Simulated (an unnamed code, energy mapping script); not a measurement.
## CrSe2 in the CdI2 structure: energy mapping under PBE+U (3.5 eV)

Wanted: the magnetic order of CrSe2 in the CdI2 structure, its couplings and an estimate of its ordering temperature, by PBE+U (3.5 eV).

Program: the unnamed code. Level of theory: PBE with U = 3.5 eV on Cr d, ortho-atomic projectors; plane waves, U on orthogonalised atomic orbitals unless named otherwise, collinear spin, no spin–orbit coupling. Results are calculated unless marked as measured.

## Step 1: The starting structure

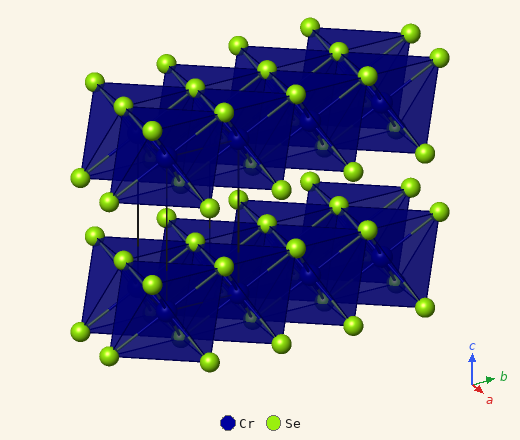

The starting structure, seen slightly off an axis (chromium blue, selenium green). 1×3×1 cells are drawn. Some periodic images of atoms are drawn too.

This cell was built for the study (CdI2 prototype, lattice guessed from radii), not taken from an experiment; the compound need not form in this structure.

The cell was relaxed beforehand in the unnamed code under PBE with U = 2.8 eV on Cr d, ortho-atomic projectors, D3(BJ) dispersion, from parallel moments.

A Hubbard U penalises fractional filling of the shell. It raises the cost of virtual hops to the neighbours, so couplings that rest on such hops usually weaken.

## Step 2: A first run with parallel moments

One run in the crystal's own cell, under PBE with U = 3.32 eV on Cr d, ortho-atomic projectors, shows which elements keep a moment. Transition or f elements with 0.3 μB or more enter the spin model; moments induced on other atoms do not.

input.yaml reads:

```yaml
crystal:
  lattice:
    - [3.549048734, 0.0, 0.0]
    - [-1.774524367, 3.073566363, 0.0]
    - [0.0, 0.0, 5.443704913]
  atoms:
    - { symbol: Cr, position: [0.0, 0.0, 0.0], spin: 3.0 }
    - { symbol: Se, position: [0.333333333, 0.666666667, 0.264552656] }
    - { symbol: Se, position: [0.666666667, 0.333333333, 0.735447344] }
magnetization:
  spin_polarized: true
kpoints:
  mp_grid: { grid: [8, 8, 5] }
hamiltonian:
  xc: pbe
  hubbard:
    sites: [{ species: Cr, l: d, u_eff: 3.32 }]
    projectors: ortho-atomic
scf:
  occupations: { method: fermi_dirac, width: 0.05 }
output:
  eigenvalues: true
```

Started as:

```sh
dft run input.yaml --threads 4 --pin off --max-ram 8192MiB --backend cpu --events-out ev --progress --plain --runs-dir out
```

Numbers of over 12 decimals in the logs are rounded to 6 here.

Log:

```text
Engine: dft, aarch64-unknown-linux-gnu
Pseudopotentials: kind: paw
Pseudopotential: Cr, paw, valence charge 14, recommended cutoff 420 eV (normal), Cr.paw
Pseudopotential: Se, paw, valence charge 16, recommended cutoff 420 eV (normal), Se.paw
Functional definition: PBE
  parameter kappa = 0.804
  parameter beta = 0.066725
  exchange = pbe_x(kappa = kappa, mu = beta*pi^2/3)
  correlation = pbe_c(beta = beta)
Crystal: 3 atoms, lattice volume = 59.381 Å³
Basis set: ecut = 420 eV, 1141 PW (Γ)
Bands: 30, of which v1, the nominal top of the filled ones, is band 23 counted from 1 (22 counted from 0)
Symmetry: 12 space group operations
Space group: P-3m1 (ITA 164), of the structure as read, at distance tolerance 3.9e-5 Å
Magnetic group: BNS 164.85 (UNI 1315), of the structure as read, at distance tolerance 3.9e-5 Å
k-points: 40 of 320
Non-local potential: Cr, projectors of the file, l = 0: 3, l = 1: 2, l = 2: 3, l = 3: 1
Non-local potential: Se, projectors of the file, l = 0: 2, l = 1: 2, l = 2: 3, l = 3: 1
PAW form: soft (Blöchl's): semilocal exchange-correlation on the pseudo side does not see the compensation charge
PAW one-centre angular grid: Cr, 590 points (default); XC on 64 Gauss nodes
PAW one-centre angular grid: Se, 590 points (default); XC on 64 Gauss nodes
Initial density: superposition of atomic densities (chi_scale 0.1, normalization cell, long waves kept (reshape's long-wave potential 0.04 eV rms))
Starting moments: Σ|m| = 3 μB on 1 of 3 sites
Initial wavefunctions: pseudopotential atomic-orbital guess
Functional: x = pbe(κ = 0.804, μ = 0.219515), c = pbe(β = 0.066725)
SCF iter   1: F=—  HF=-14314.707750 eV  |F-HF|=—  |Δ(HF+E_count)|=         —  Δρ=2.92e-2 (↑2.92e-2 ↓2.54e-2)  dr2=2.02e0  dr2_m=2.03e-1  M=2.650 μB ∫|m|=3.864 μB  β_m=1.00  ethr=3.10e-3  ⟨swp⟩=5.3  Hψ=8793  notcnv=0
preconditioner: auto → Kerker (q_TF=auto, 2.615 Å⁻¹)  [metal: Δε(μ)=0.024 eV  Ē_g=9.590 eV  σ=0.050 eV  W_gap=0.12  n_scr=22 (ndim 8)  ℏωp=20.4 eV  f_vac=0.005  D(μ)=1.84/eV (n_scr^D=22)]
spin=Collinear: Kerker preconditioning applied to the charge; magnetization (m = ρ↑ − ρ↓) channel mixes plain (no charge-response kernel on spin).
SCF iter   2: F=—  HF=-14315.044966 eV  |F-HF|=—  |Δ(HF+E_count)|=   3.37e-1  Δρ=1.65e-2 (↑1.65e-2 ↓1.57e-2)  dr2=1.23e0  dr2_m=1.18e-2  M=2.529 μB ∫|m|=4.176 μB  β_m=1.00  ethr=3.10e-3  ⟨swp⟩=2.0  Hψ=3460  notcnv=0  defer=132
SCF iter   3: F=—  HF=-14314.837507 eV  |F-HF|=—  |Δ(HF+E_count)|=   2.07e-1  Δρ=4.23e-3 (↑3.79e-3 ↓4.23e-3)  dr2=7.69e-2  dr2_m=2.63e-3  M=2.493 μB ∫|m|=4.279 μB  β_m=1.00  ethr=2.68e-3  ⟨swp⟩=2.1  Hψ=3253  notcnv=0  defer=132
[...]
SCF iter  13: F=—  HF=-14314.981265 eV  |F-HF|=—  |Δ(HF+E_count)|=   9.02e-7  Δρ=2.80e-5 (↑2.80e-5 ↓9.87e-6)  dr2=5.79e-7  dr2_m=8.08e-8  M=2.528 μB ∫|m|=4.108 μB  β_m=0.78  ethr=1.49e-8  ⟨swp⟩=2.0  Hψ=4086  notcnv=0  defer=137
SCF iter  14: F=—  HF=-14314.981264 eV  |F-HF|=—  |Δ(HF+E_count)|=   2.79e-7  Δρ=1.46e-5 (↑1.46e-5 ↓6.87e-6)  dr2=2.51e-7  dr2_m=1.11e-8  M=2.528 μB ∫|m|=4.108 μB  β_m=0.89  ethr=1.26e-9  ⟨swp⟩=2.0  Hψ=4006  notcnv=0  defer=137
iter 15 met the thresholds in force, and the SCF goes on: an eigenvalue changes by 1.47 meV, over its tolerance of 0.50 meV (output.eigenvalues, Limitations)
SCF iter  15: F=-14314.981264 eV  HF=-14314.981264 eV  |F-HF|=6.47e-8  |Δ(HF+E_count)|=   2.42e-8  Δρ=6.06e-6 (↑6.06e-6 ↓2.51e-6)  dr2=8.18e-8  dr2_m=2.44e-9  M=2.528 μB ∫|m|=4.108 μB  β_m=0.95  ethr=2.17e-10  ⟨swp⟩=6.1  Hψ=8014  notcnv=0
SCF iter  16: F=-14314.981264 eV  HF=-14314.981264 eV  |F-HF|=1.67e-9  |Δ(HF+E_count)|=   5.63e-9  Δρ=9.75e-7 (↑9.75e-7 ↓6.60e-7)  dr2=4.27e-9  dr2_m=7.26e-11  M=2.528 μB ∫|m|=4.108 μB  ethr=1.78e-10  ⟨swp⟩=1.0  Hψ=5027  notcnv=0
SCF 1 converged in 16 iterations: F = -14314.981264 eV  dr2 = 4.27e-9
[...]
SCF converged after 16 iterations
an eigenvalue changed by more than its tolerance at an iteration that met the thresholds in force, so the SCF went on 1 time: the last check found none over its tolerance
Magnetization: 2.5278 μB (24.2639 up, 21.7361 down)
Absolute magnetization: 4.0712 μB (∫|ρ↑−ρ↓|, with the PAW one-centre terms)
Spin contamination: 0.5115 ħ² per cell (⟨S²⟩ above its minimum at these occupations)
Per-site moments (μB) at R_I (Å): [(2.979119, 1.033113), (-0.279009, 1.033113), (-0.279009, 1.033113)]
Free energy (F): -14314.981264 eV
Harris-Foulkes:  -14314.981264 eV  (|F-HF|=1.67e-9)
Internal energy: -14314.967503 eV  (E = F + TS)
E sigma→0 (E₀):  -14314.974384 eV
Entropy (-TS):   -0.013761 eV (-4.587 meV/atom)
Fermi energy:    10.156222 eV
--- Per-component energies (eV) ---
  E_band       = -949.597686
  E_kinetic    = 579.474284
  E_local      = -6225.035527  (includes V_loc(G=0)·N_el)
  E_nonlocal   = -1108.023996
  E_hartree    = 2993.886712
  E_xc         = -347.444056
  E_vxc        = -373.609554  (∫ρ·V_xc dr)
  E_hubbard    = 1.944002  (on-site DFT+U / exact-exchange correction)
  E_vhub       = -4.160537  (the Hubbard potential's part of the band-sum identity)
  E_paw        = -5020.908052  (= ΣΔE_a)
  E_vpaw       = 193.987407  (= ΣTr[D̂ρ^β])
  E_aug_tail   = -0.000854  (compensation charges beyond the density's cutoff)
  E_ewald      = -5188.860016
  E_smearing   = -0.013761  (= −TS)
  E_closure    = -0.000000  (closes the sum)
  Σ components = -14314.981264   (vs F -14314.981264, Δ=0.00e0)
--- Band table (eV; the first three rows and the last of 80) ---
  k-point 0 ↑: bands = [... 19 lower, 8.2290, 8.2290, 8.5083, 11.2484, 11.2484, 11.9098, 12.8190, 12.8190, ... 3 higher]
  k-point 1 ↑: bands = [... 19 lower, 8.2252, 8.2252, 8.4707, 11.0696, 11.0696, 11.1228, 13.0524, 13.0524, ... 3 higher]
  k-point 2 ↑: bands = [... 19 lower, 8.2197, 8.2197, 8.2987, 9.9563, 10.8374, 10.8374, 13.3825, 13.3825, ... 3 higher]
  k-point 39 ↓: bands = [... 19 lower, 7.5317, 9.1524, 9.3766, 13.8320, 14.2714, 14.3547, 14.5452, 15.0167, ... 3 higher]
Occupation matrices written to <dir>
```

Run time: 3.5 s. Hardware: 4 threads of Arm Neoverse V1, shared host; peak memory 0.45 GiB; 13 s of CPU time.

The column dr2 measures how far the density is from self-consistency, as an energy; F and HF (Harris–Foulkes) agree once it is small.

Spin moment in the sphere by atom:

```
atom  spin moment in the sphere (μB)
 Cr1                            2.98
 Se2                           -0.28
 Se3                           -0.28
```

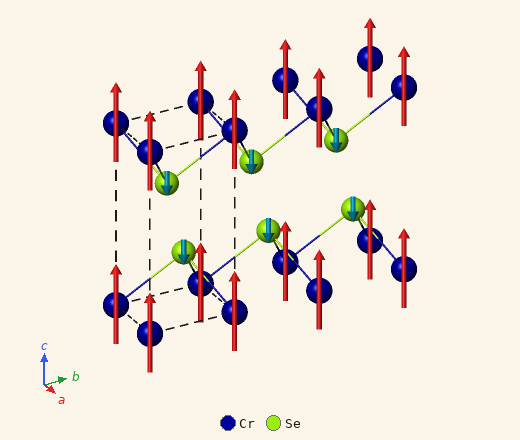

Spin moment in the sphere as arrows, the longest 2.98 μB. Up and down stand for the sign. Arrows give size and sign along the axis of quantisation, drawn up and down the page. Each arrow also spans its atom, so small moments look longer than they are. The two directions have two colours. Bonds to atoms that aren't drawn are left out. 1×3×1 cells are drawn. Some periodic images of atoms are drawn too.

The run ends ferromagnetic; Cr carries the moments.

## Step 3: A run to fix the orbital filling

A corrected shell can settle in several orbital fillings. One parallel run, with an occupation width a fifth wider than the orders use, therefore is to supply the occupation matrices. All orders start from them.

input.yaml, the sections that differ from step 2:

```yaml
kpoints:
  mp_grid: { grid: [10, 10, 6] }
hamiltonian:
  xc: pbe
  hubbard:
    sites: [{ species: Cr, l: d, u_eff: 3.5 }]
    projectors: ortho-atomic
scf:
  occupations: { method: fermi_dirac, width: 0.06 }
# crystal, magnetization, output: as in step 2
```

Log:

```text
[...]
Crystal: 3 atoms, lattice volume = 59.381 Å³
Basis set: ecut = 420 eV, 1141 PW (Γ)
Bands: 30, of which v1, the nominal top of the filled ones, is band 23 counted from 1 (22 counted from 0)
Symmetry: 12 space group operations
[...]
k-points: 72 of 600
[...]
Starting moments: Σ|m| = 3 μB on 1 of 3 sites
[...]
SCF iter   1: F=—  HF=-14314.584505 eV  |F-HF|=—  |Δ(HF+E_count)|=         —  Δρ=2.92e-2 (↑2.92e-2 ↓2.54e-2)  dr2=2.05e0  dr2_m=2.04e-1  M=2.686 μB ∫|m|=3.901 μB  β_m=1.00  ethr=3.10e-3  ⟨swp⟩=5.3  Hψ=15652  notcnv=0
[...]
SCF iter  18: F=-14314.881342 eV  HF=-14314.881342 eV  |F-HF|=6.37e-10  |Δ(HF+E_count)|=   5.73e-8  Δρ=6.60e-7 (↑6.60e-7 ↓3.29e-7)  dr2=8.06e-10  dr2_m=3.10e-11  M=2.557 μB ∫|m|=4.140 μB  ethr=2.85e-11  ⟨swp⟩=1.0  Hψ=12314  notcnv=0
SCF 1 converged in 18 iterations: F = -14314.881342 eV  dr2 = 8.06e-10
[...]
SCF converged after 18 iterations
[...]
Magnetization: 2.5570 μB (24.2785 up, 21.7215 down)
Absolute magnetization: 4.1031 μB (∫|ρ↑−ρ↓|, with the PAW one-centre terms)
[...]
Per-site moments (μB) at R_I (Å): [(3.003577, 1.033113), (-0.279612, 1.033113), (-0.279612, 1.033113)]
Free energy (F): -14314.881342 eV
[...]
Internal energy: -14314.865108 eV  (E = F + TS)
E sigma→0 (E₀):  -14314.873225 eV
Entropy (-TS):   -0.016235 eV (-5.412 meV/atom)
Fermi energy:    10.191653 eV
[...]
--- Band table (eV; the first three rows and the last of 144) ---
  k-point 0 ↑: bands = [... 19 lower, 8.1751, 8.1751, 8.4478, 11.2479, 11.2479, 11.9111, 12.8098, 12.8098, ... 3 higher]
  k-point 1 ↑: bands = [... 19 lower, 8.1727, 8.1727, 8.4277, 11.1148, 11.1148, 11.3298, 12.9822, 12.9822, ... 3 higher]
  k-point 2 ↑: bands = [... 19 lower, 8.1684, 8.1684, 8.3426, 10.2647, 10.8968, 10.8968, 13.2858, 13.2858, ... 3 higher]
  k-point 71 ↓: bands = [... 19 lower, 7.1542, 9.3311, 9.4079, 14.1125, 14.2440, 14.4746, 14.7348, 15.0083, ... 3 higher]
Occupation matrices written to <dir>
```

Elapsed: 7.2 s, on 4 threads; peak memory 0.52 GiB.

Numbers from this step:

- final state: ferromagnetic
- electrons in the corrected shells: 4.846 e
- largest moment: 3.004 μB

## Step 4: Parallel start in cell A (6 atoms)

Each cell gets its own parallel run on the same mesh, so that most of the mesh error cancels in the differences.

input.yaml reads:

```yaml
crystal:
  lattice:
    - [-3.549048734, 0.0, 0.0]
    - [0.0, 0.0, -5.443704913]
    - [0.0, -6.147132726, 0.0]
  atoms:
    - { symbol: Cr, position: [0.5, 0.0, 0.5], spin: 3.0 }
    - { symbol: Cr, position: [0.0, 0.0, 0.0], spin: 3.0 }
    - { symbol: Se, position: [0.500000001, 0.735447344, 0.166666666] }
    - { symbol: Se, position: [0.0, 0.735447344, 0.666666666] }
    - { symbol: Se, position: [0.0, 0.264552656, 0.333333334] }
    - { symbol: Se, position: [0.499999999, 0.264552656, 0.833333334] }
magnetization:
  spin_polarized: true
kpoints:
  mp_grid: { grid: [9, 6, 5] }
hamiltonian:
  xc: pbe
  hubbard:
    sites:
      - { species: Cr, l: d, u_eff: 3.5 }
      - { site: 0, l: d, u_eff: 3.5, starting_ns: [{ spin: up, occupation_matrix: cr1_major }, { spin: down, occupation_matrix: cr1_minor }] }
      - { site: 1, l: d, u_eff: 3.5, starting_ns: [{ spin: up, occupation_matrix: cr1_major }, { spin: down, occupation_matrix: cr1_minor }] }
    projectors: ortho-atomic
    occupation_matrices:
      cr1_major:
        matrix:
          - [0.969, 0.0, 0.0, 0.0, 0.0]
          - [0.0, 0.712, 0.0, 0.0, -0.167]
          - [0.0, 0.0, 0.712, -0.167, 0.0]
          - [0.0, 0.0, -0.167, 0.856, 0.0]
          - [0.0, -0.167, 0.0, 0.0, 0.856]
      cr1_minor:
        matrix:
          - [0.064, 0.0, 0.0, 0.0, 0.0]
          - [0.0, 0.203, 0.0, 0.0, 0.097]
          - [0.0, 0.0, 0.203, 0.097, 0.0]
          - [0.0, 0.0, 0.097, 0.135, 0.0]
          - [0.0, 0.097, 0.0, 0.0, 0.135]
scf:
  occupations: { method: fermi_dirac, width: 0.05 }
output:
  eigenvalues: true
  write_density: true
  write_potential: true
  elf: true
  volumetric_format: npy
```

Log:

```text
[...]
Crystal: 6 atoms, lattice volume = 118.762 Å³
Basis set: ecut = 420 eV, 2313 PW (Γ)
Bands: 59, of which v1, the nominal top of the filled ones, is band 46 counted from 1 (45 counted from 0)
Symmetry: 8 space group operations
[...]
k-points: 80 of 270
[...]
Starting moments: Σ|m| = 6 μB on 2 of 6 sites
[...]
SCF iter   1: F=—  HF=-28629.701928 eV  |F-HF|=—  |Δ(HF+E_count)|=         —  Δρ=3.09e-2 (↑3.09e-2 ↓2.55e-2)  dr2=3.64e0  dr2_m=4.39e-1  M=5.526 μB ∫|m|=7.463 μB  β_m=1.00  ethr=3.10e-3  ⟨swp⟩=5.9  Hψ=31369  notcnv=0  defer=19
[...]
SCF iter  14: F=-28629.755831 eV  HF=-28629.755831 eV  |F-HF|=1.79e-8  |Δ(HF+E_count)|=   2.12e-8  Δρ=3.91e-6 (↑3.91e-6 ↓1.00e-6)  dr2=2.61e-8  dr2_m=4.42e-9  M=5.109 μB ∫|m|=8.282 μB  ethr=1.09e-10  ⟨swp⟩=2.0  Hψ=17456  notcnv=0
SCF 1 converged in 14 iterations: F = -28629.755831 eV  dr2 = 2.61e-8
[...]
SCF converged after 14 iterations
Magnetization: 5.1088 μB (48.5544 up, 43.4456 down)
Absolute magnetization: 8.2084 μB (∫|ρ↑−ρ↓|, with the PAW one-centre terms)
[...]
Per-site moments (μB) at R_I (Å): [(3.003653, 1.033113), (3.003653, 1.033113), (-0.280257, 1.033113), (-0.280257, 1.033113), (-0.280257, 1.033113), (-0.280257, 1.033113)]
Free energy (F): -28629.755831 eV
[...]
Internal energy: -28629.731034 eV  (E = F + TS)
E sigma→0 (E₀):  -28629.743433 eV
Entropy (-TS):   -0.024798 eV (-4.133 meV/atom)
Fermi energy:    10.183862 eV
[...]
--- Specified on-site occupations, and those of the state reported ---
  electrons in the specified blocks: 9.6900 specified, 9.6916 found
  site 0 (l=d) ↑: largest change of an orbital's occupation 0.0019; electrons 4.1050 specified, 4.1054 found; spectral distance 0.0020
[...]
site 0 (l=d) ↓: largest change of an orbital's occupation 0.0008; electrons 0.7400 specified, 0.7404 found; spectral distance 0.0008
[...]
--- Band table (eV; the first three rows and the last of 160) ---
  k-point 0 ↑: bands = [... 42 lower, 8.4141, 8.4507, 8.4836, 8.8337, 9.1214, 11.2460, 11.2485, 11.9138, ... 9 higher]
  k-point 1 ↑: bands = [... 42 lower, 8.1165, 8.3980, 8.6205, 9.2668, 9.3669, 10.5510, 11.0313, 11.4986, ... 9 higher]
  k-point 2 ↑: bands = [... 42 lower, 8.0123, 8.2371, 8.9529, 9.5159, 9.8635, 9.8891, 10.5152, 10.6366, ... 9 higher]
  k-point 79 ↓: bands = [... 42 lower, 9.7002, 9.7128, 13.1049, 13.2165, 14.0194, 14.0290, 14.5258, 14.5900, ... 9 higher]
Occupation matrices written to <dir>
```

The job ended after 25 s (4 threads; peak memory 1.1 GiB).

Spin moment in the sphere by atom:

```
atom  spin moment in the sphere (μB)
 Cr1                            3.00
 Cr2                            3.00
 Se3                           -0.28
 Se4                           -0.28
 Se5                           -0.28
 Se6                           -0.28
```

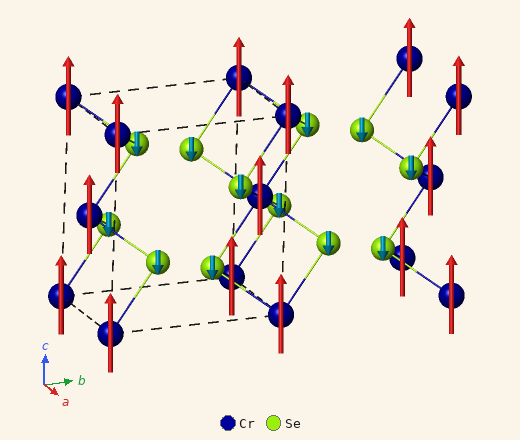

Spin moment in the sphere as arrows, the longest 3.00 μB. Up and down stand for the sign. Arrows give size and sign along the axis of quantisation, drawn up and down the page. Each arrow also spans its atom, so small moments look longer than they are. The two directions have two colours. 1×2×1 cells are drawn. Some periodic images of atoms are drawn too.

The run ends ferromagnetic.

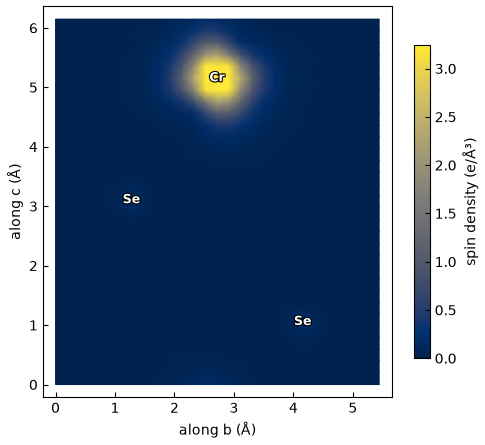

Spin density in the bc plane at fractional x = 0.000, with atoms of Cr and Se within 0.2 Å of it. The map starts off the cell's origin, so that atoms lie inside it.

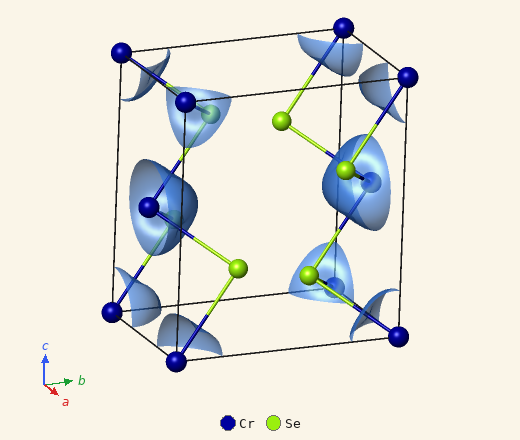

Surface of spin density = 0.11 e/Å³, which holds about 70 % of the integral of its size.

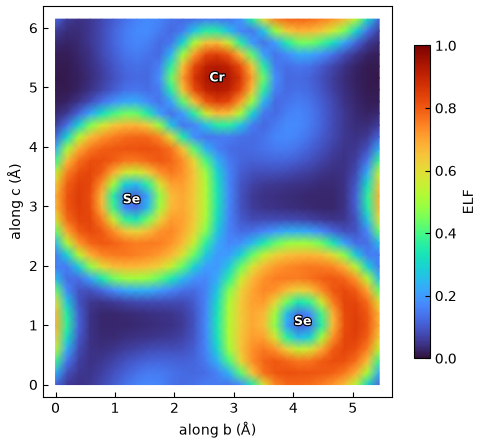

ELF in the bc plane at fractional x = 0.000, with atoms of Cr and Se within 0.2 Å of it. It is the smooth field of the valence electrons, not physical close to the nuclei. The map starts off the cell's origin, so that atoms lie inside it.

(Part 1 of 2 ends here.)

[Logs and program files are shortened in this print: banners, set-up blocks, solver, clock and traceback lines can be left out without a mark of their own.]

[Logs are printed without paths, hosts, clocks, repeated set-up lines and the standing remarks that a program may print on its own settings, such as how far it seeks lower states.]

[Hosts, paths, dates, database ids (printed as entryN), source tags and the programs' standing remarks are cut or masked in the printed files.]

[Where a cell is said to come from a database of computed structures, the database is the Materials Project.]
